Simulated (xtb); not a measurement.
# C3H4AlBr: geometry relaxation (part 1 of 3)

The run: geometry relaxation of C3H4AlBr, SMILES C#[C][Al]([CH3])[Br]. Method and program: GFN1-xTB (xtb 6.7.1).

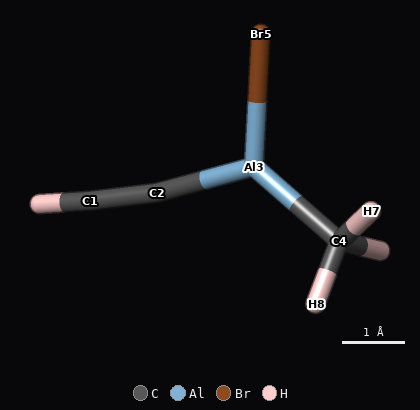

**Figure 1.** The input geometry (stick view, seen at a tilt; atoms are numbered from 1 in the order of the input). Sticks mark near contacts.

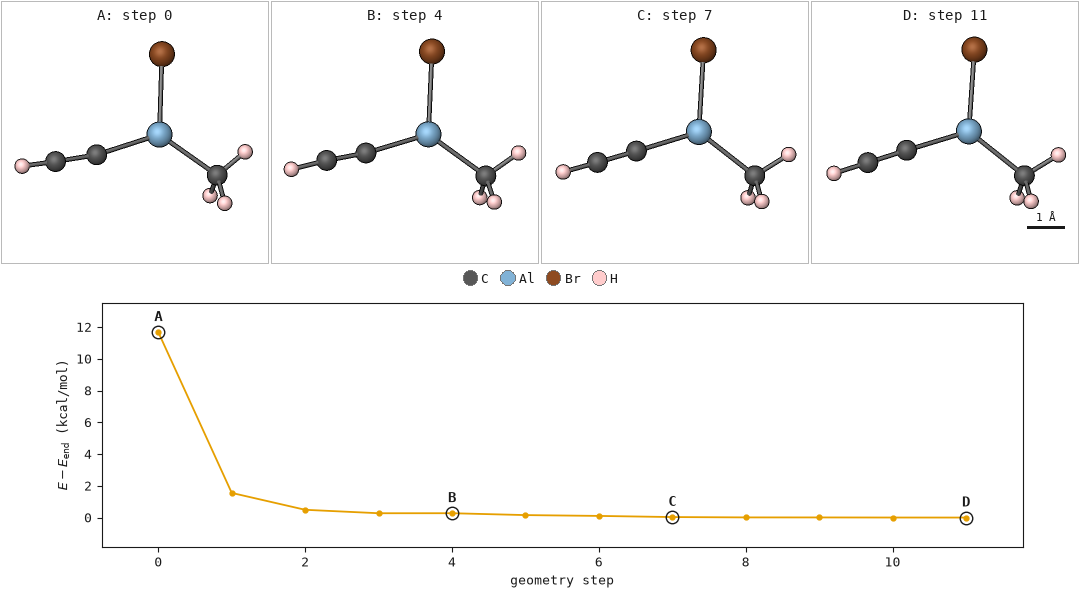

**Figure 2.** Frames of the relaxation (ball-and-stick view, seen at a tilt) above the curves, on which the letters mark them (steps are counted from 0).

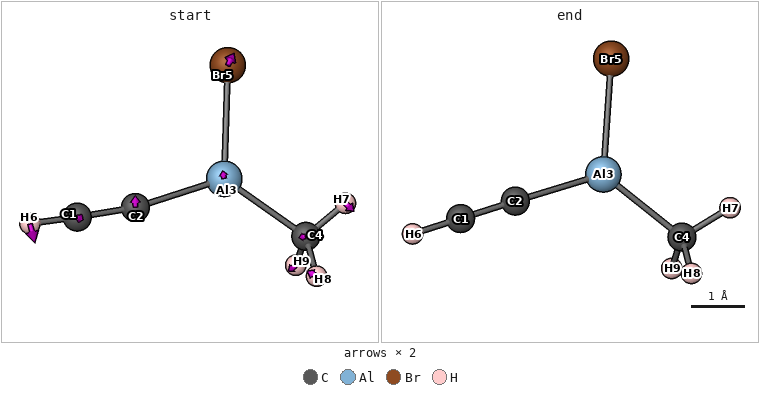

**Figure 3.** Before (left) and after (right) the relaxation, at one scale (ball-and-stick view, seen at a tilt). The pink arrows give the displacements, magnified 2 times. The largest move after the best rigid fit is that of H6, 0.21 Å. By element the largest moves are H 0.21 Å, Br 0.15 Å, C 0.12 Å, Al 0.09 Å. Distances before and after: C4–H7 1.008 → 1.095 Å, C1–H6 0.989 → 1.064 Å, Al3–Br5 2.243 → 2.301 Å, C1–C2 1.264 → 1.211 Å. Among the angles that change: C1–C2–Al3 171.9° → 179.3°, H7–C4–H8 115.4° → 108.0°, Al3–C4–H7 106.6° → 111.2°. Over 11 geometry steps the energy falls by 11.7 kcal/mol. (Atoms are counted from 1 in the order of the input.)

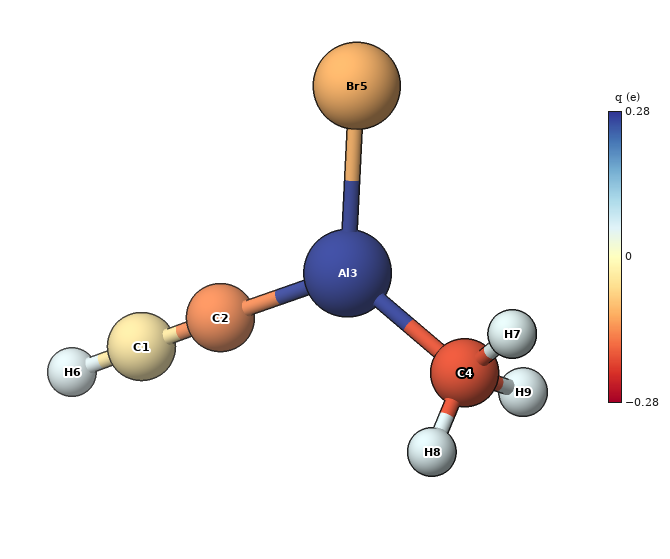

**Figure 4.** Mulliken charges, as the colour of each atom (ball-and-stick view, seen at a tilt; atoms are numbered from 1 in the order of the input). By element: C −0.19 to −0.04, Al +0.27, Br −0.10 and H +0.05 e.

These pictures come from the run below.

Input (start.xyz)
```
9
C3H4AlBr
C      0.94417     2.53940     1.11820
C      0.52819     1.50329     0.52460
Al     0.04815    -0.02677    -0.60485
C     -0.61212    -1.76522    -0.03651
Br     0.35305     0.35651    -2.79328
H      1.21267     3.38939     1.54655
H     -0.53568    -2.37629    -0.83430
H     -0.13212    -2.14545     0.91172
H     -1.65229    -1.65406     0.17943
```

Launch command:
```bash
xtb start.xyz --chrg 0 --gfn 1 -o normal | tee xtb.out
```

Output
```
* xtb version 6.7.1
   ID    Z sym.   atoms
    1    6 C      1, 2, 4
    2   13 Al     3
    3   35 Br     5
    4    1 H      6-9

           -------------------------------------------------
          |                Calculation Setup                |
           -------------------------------------------------

          program call               : xtb start.xyz --chrg 0 --gfn 1 -o normal
          coordinate file            : start.xyz
          omp threads                :                     1

           -------------------------------------------------
          |                 G F N 1 - x T B                 |
           -------------------------------------------------

      * Hamiltonian:
        H0-scaling (s, p, d)           1.850000    2.250000    2.000000
        zeta-weighting                 0.000000
      * Dispersion:
        s8                             2.400000
        a1                             0.630000
        a2                             5.000000
        s9                             0.000000
      * Repulsion:
        kExp                           1.500000
        rExp                           1.000000
      * Coulomb:
        alpha                          2.000000
        third order                    atomic
        anisotropic                    false
      * Halogen bond correction:
        rad-scale                      1.300000
        damping                        0.440000

          ...................................................
          :                      SETUP                      :
          :.................................................:
          :  # basis functions                  40          :
          :  # atomic orbitals                  38          :
          :  # shells                           20          :
          :  # electrons                        26          :
          :  # halogen bonds                     0          :
          :  max. iterations                   250          :
          :  Hamiltonian                  GFN1-xTB          :
          :  restarted?                      false          :
          :  GBSA solvation                  false          :
          :  PC potential                    false          :
          :  electronic temp.          300.0000000     K    :
          :  accuracy                    1.0000000          :
          :  -> integral cutoff          0.2500000E+02      :
          :  -> integral neglect         0.1000000E-07      :
          :  -> SCF convergence          0.1000000E-05 Eh   :
          :  -> wf. convergence          0.2000000E-04 e    :
          :  Broyden damping             0.4000000          :
          :  net charge                          0          :
          :  unpaired electrons                  0          :
          ...................................................

 iter      E             dE          RMSdq      gap      omega  full diag
   1    -13.7072192 -0.137072E+02  0.865E+00    3.95       0.0  T
   2    -13.7869593 -0.797401E-01  0.514E+00    4.66       1.0  T
   3    -13.7805931  0.636625E-02  0.292E+00    4.40       1.0  T
   4    -13.8324528 -0.518597E-01  0.363E-01    5.01       1.0  T
   5    -13.8329743 -0.521559E-03  0.103E-01    5.00       1.0  T
   6    -13.8330136 -0.392964E-04  0.211E-02    5.00       1.6  T
   7    -13.8330160 -0.234634E-05  0.101E-02    5.00       3.3  T
   8    -13.8330167 -0.765806E-06  0.297E-03    5.00      11.2  T
   9    -13.8330168 -0.153576E-07  0.289E-04    5.00     115.4  T
  10    -13.8330168 -0.211118E-09  0.104E-04    5.00     321.0  T
  11    -13.8330168 -0.678231E-10  0.645E-06    5.00    5164.8  T

   *** convergence criteria satisfied after 11 iterations ***

         #    Occupation            Energy/Eh            Energy/eV
      -------------------------------------------------------------
         1        2.0000           -0.7114008             -19.3582
       ...           ...                  ...                  ...
         7        2.0000           -0.5172858             -14.0761
         8        2.0000           -0.4605283             -12.5316
         9        2.0000           -0.4561220             -12.4117
        10        2.0000           -0.4541416             -12.3578
        11        2.0000           -0.4428038             -12.0493
        12        2.0000           -0.4368017             -11.8860
        13        2.0000           -0.4259484             -11.5906 (HOMO)
        14                         -0.2421948              -6.5905 (LUMO)
        15                         -0.2280290              -6.2050
        16                         -0.2128768              -5.7927
        17                         -0.1337897              -3.6406
        18                         -0.1295901              -3.5263
       ...                                ...                  ...
        38                          1.1387068              30.9858
      -------------------------------------------------------------
                  HL-Gap            0.1837536 Eh            5.0002 eV
             Fermi-level           -0.3340716 Eh           -9.0906 eV

 SCC (total)                   0 d,  0 h,  0 min,  0.017 sec
 SCC setup                      ...        0 min,  0.000 sec (  0.818%)
 Dispersion                     ...        0 min,  0.000 sec (  0.336%)
 classical contributions        ...        0 min,  0.000 sec (  0.139%)
 integral evaluation            ...        0 min,  0.004 sec ( 24.410%)
 iterations                     ...        0 min,  0.005 sec ( 31.647%)
 molecular gradient             ...        0 min,  0.007 sec ( 41.127%)
 printout                       ...        0 min,  0.000 sec (  1.417%)

         :::::::::::::::::::::::::::::::::::::::::::::::::::::
         ::                     SUMMARY                     ::
         :::::::::::::::::::::::::::::::::::::::::::::::::::::
         :: total energy             -13.632015982164 Eh    ::
         :: gradient norm              0.221638421438 Eh/a0 ::
         :: HOMO-LUMO gap              5.000189820341 eV    ::
         ::.................................................::
         :: SCC energy               -13.833016756363 Eh    ::
         :: -> electrostatic           0.004517603333 Eh    ::
         :: repulsion energy           0.204089967368 Eh    ::
         :: dispersion energy         -0.003089193169 Eh    ::
         :: halogen bond corr.         0.000000000000 Eh    ::
         :: add. restraining           0.000000000000 Eh    ::
         :: total charge               0.000000000000 e     ::
         :::::::::::::::::::::::::::::::::::::::::::::::::::::

      -----------------------------------------------------------
     |                   =====================                   |
     |                        A N C O P T                        |
     |                   =====================                   |
     |               Approximate Normal Coordinate               |
     |                Rational Function Optimizer                |
      -----------------------------------------------------------
      -----------------------------------------------------------
     |                   =====================                   |
     |                        A N C O P T                        |
     |                   =====================                   |
     |               Approximate Normal Coordinate               |
     |                Rational Function Optimizer                |
      -----------------------------------------------------------

          ...................................................
          :                      SETUP                      :
          :.................................................:
          :   optimization level            normal          :
          :   max. optcycles                   200          :
          :   ANC micro-cycles                  20          :
          :   degrees of freedom                21          :
          :.................................................:
          :   RF solver                   davidson          :
          :   write xtbopt.log                true          :
          :   linear?                        false          :
          :   energy convergence         0.5000000E-05 Eh   :
          :   grad. convergence          0.1000000E-02 Eh/α :
          :   maxmium RF displ.          1.0000000          :
          :   Hlow (freq-cutoff)         0.1000000E-01      :
          :   Hmax (freq-cutoff)         5.0000000          :
          :   S6 in model hess.         20.0000000          :
          ...................................................

generating ANC from exact Hessian ...
Using Lindh-Hessian (1995)
 Shifting diagonal of input Hessian by    9.7669365173890105E-003
 Lowest  eigenvalues of input Hessian
    0.000000    0.000000    0.000000    0.000000    0.000000    0.000000
    0.010000    0.010012    0.010895    0.012435    0.013088    0.014326
    0.041149    0.046383    0.059150    0.103139    0.125314    0.160522
 Highest eigenvalues
    0.528668    0.783649    0.859436    1.085257    1.301072    2.185571

........................................................................
.............................. CYCLE    1 ..............................
........................................................................

 iter      E             dE          RMSdq      gap      omega  full diag
   1    -13.8330168 -0.138330E+02  0.193E-06    5.00       0.0  T
   2    -13.8330168 -0.461853E-13  0.785E-07    5.00   42460.9  T
   3    -13.8330168 -0.888178E-14  0.246E-07    5.00  100000.0  T
     SCC iter.                  ...        0 min,  0.002 sec
     gradient                   ...        0 min,  0.007 sec
 * total energy  :   -13.6320160 Eh     change       -0.1758593E-12 Eh
   gradient norm :     0.2216377 Eh/α   predicted     0.0000000E+00 (-100.00%)
   displ. norm   :     0.2481454 α      lambda       -0.3397269E-01
   maximum displ.:     0.1080698 α      in ANC's #9, #13, #14, ...

........................................................................
.............................. CYCLE    2 ..............................
........................................................................
```

The xtb run behind this (9 atoms in its input) took 0.24 s of wall time on one thread of Intel Xeon at 2.7 GHz. The host was shared with other jobs, which can slow a run.
